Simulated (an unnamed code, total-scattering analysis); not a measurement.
**Isotope substitution on Cl in MgCl2**

Two samples of MgCl2 (Mg 33.3, Cl 66.7 atom %; 1050 K, fixed volume (mean pressure 0.6 GPa); ρ₀ = 0.0317 Å⁻³) differ only in the isotope of Cl: 35Cl (b = 11.7 fm) and 37Cl (b = 3.08 fm). Other lengths: Mg 5.375 fm. The data are simulated by ab initio molecular dynamics with the unnamed code (PBE, plane waves, PAW set soft_1, Langevin thermostat, no spin, fixed volume). The average runs over 3.9 ps of 123 atoms, so shells between rare elements are rough. Mean temperature 1031 K, largest m.s.d. 3.60 Å², energy drift -8 meV an atom (last third less first, no steady trend), Langevin friction 10 ps⁻¹; the first quarter of the run is discarded. Preparation: a classical melt of SiO2 with the elements renamed and the cell rescaled, then 2.4 ps at 1560 K with a cheaper basis and a friction of 10 ps⁻¹ (mean temperature of the first stage 1586 K), too short to forget the start in full. It is a liquid. The partials come from the cell's reciprocal vectors below 4 Å⁻¹ and from g(r) above; absorption, incoherent and inelastic scattering are left out. F(Q) = Σ ci cj bi bj (Sij − 1), in barn per steradian and atom:

```tsv
Q (Å⁻¹)	35Cl	37Cl	difference
0.6	-0.863	-0.129	-0.734
0.9	-0.647	-0.058	-0.589
1.2	-0.662	-0.045	-0.617
1.5	-0.604	-0.050	-0.554
1.8	-0.098	-0.050	-0.048
2.1	0.426	-0.033	0.458
2.4	-0.070	-0.022	-0.049
2.7	-0.168	-0.004	-0.164
3.0	-0.068	0.022	-0.090
3.3	0.133	0.045	0.088
3.6	0.222	0.038	0.184
3.9	0.106	0.004	0.103
4.2	-0.078	-0.025	-0.054
4.5	-0.169	-0.031	-0.138
4.8	-0.135	-0.024	-0.111
5.1	-0.035	-0.008	-0.026
5.4	0.054	0.010	0.044
5.7	0.106	0.023	0.083
6.0	0.085	0.020	0.065
6.3	0.020	0.007	0.013
6.6	-0.028	-0.005	-0.023
6.9	-0.053	-0.012	-0.041
7.2	-0.047	-0.013	-0.034
7.5	-0.026	-0.008	-0.018
7.8	0.003	-0.001	0.004
8.1	0.024	0.006	0.018
8.4	0.028	0.009	0.020
8.7	0.023	0.007	0.016
9.0	0.012	0.003	0.009
9.3	-0.004	-0.001	-0.003
9.6	-0.017	-0.005	-0.012
9.9	-0.021	-0.006	-0.015
10.2	-0.015	-0.004	-0.012
10.5	-0.004	0.000	-0.003
10.8	0.008	0.003	0.005
```

The first difference in real space, ΔG(r), in barn (from the pair functions, so without the broadening of a finite Q range):

```tsv
r (Å)	first difference G(r)
1.70	-0.765
1.78	-0.765
1.86	-0.765
1.94	-0.765
2.02	-0.757
2.10	-0.693
2.18	-0.335
2.26	0.234
2.34	0.628
2.42	0.536
2.50	0.216
2.58	-0.107
2.66	-0.368
2.74	-0.503
2.82	-0.586
2.90	-0.600
2.98	-0.563
3.06	-0.463
3.14	-0.320
3.22	-0.110
3.30	0.048
3.38	0.273
3.46	0.448
3.54	0.535
3.62	0.523
3.70	0.536
3.78	0.495
3.86	0.553
3.94	0.396
4.02	0.310
4.10	0.294
4.18	0.200
4.26	0.112
4.34	0.039
4.42	0.010
4.50	-0.055
4.58	-0.098
4.66	-0.144
4.74	-0.166
4.82	-0.167
4.90	-0.171
```

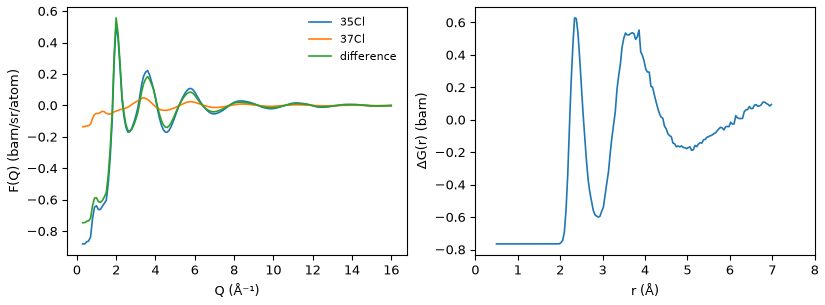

**Question.** Which pairs survive in the difference, and what is the first shell of Cl?

Pairs without Cl cancel. ΔG(r) = Σ W [g(r) − 1] with W = 2 c(Cl) c(j) b(j) Δb, and c(Cl)² (b₁² − b₂²) for Cl–Cl: Cl–Mg 0.2059, Cl–Cl 0.5662 barn. At small r, ΔG → −ΣW = -0.772; in this finite cell the Cl–Cl term carries (N − 1)/N with N = 82 atoms of Cl, which gives -0.765.

The first feature, at 2.36 Å, is Cl–Mg. n = 4πρ₀ c(Mg)/W ∫ r² [ΔG − ΔG(0)] dr up to 3.35 Å gives 3.4 Mg around each Cl; the coordinates give 2.27 up to 3.40 Å; other pairs of Cl reach into the range with their own weights.

Shells of Cl from the coordinates: Mg–Cl at 2.36 Å, 2.3 neighbours to 3.40 Å; Cl–Cl at 3.55 Å, 11.7 neighbours to 5.16 Å, a soft count (first peaks with a usable minimum only).

Measured cost of this study's runs, whether or not they are used above (unnamed code, PBE, MgCl2, 123 atoms, k-mesh 1×1×1), all on 1 × NVIDIA GB200 (shared by up to 2 runs) with 16 threads of Arm Neoverse V2, shared host:

| run | cutoff | wall time |
| --- | --- | --- |
| dynamics of 975 steps | 320 eV | 7.6 min |
| dynamics of 2049 steps | 420 eV | 22 min |

[Logs are printed without paths, hosts, clocks, repeated set-up lines and the standing remarks that a program may print on its own settings, such as how far it seeks lower states.]
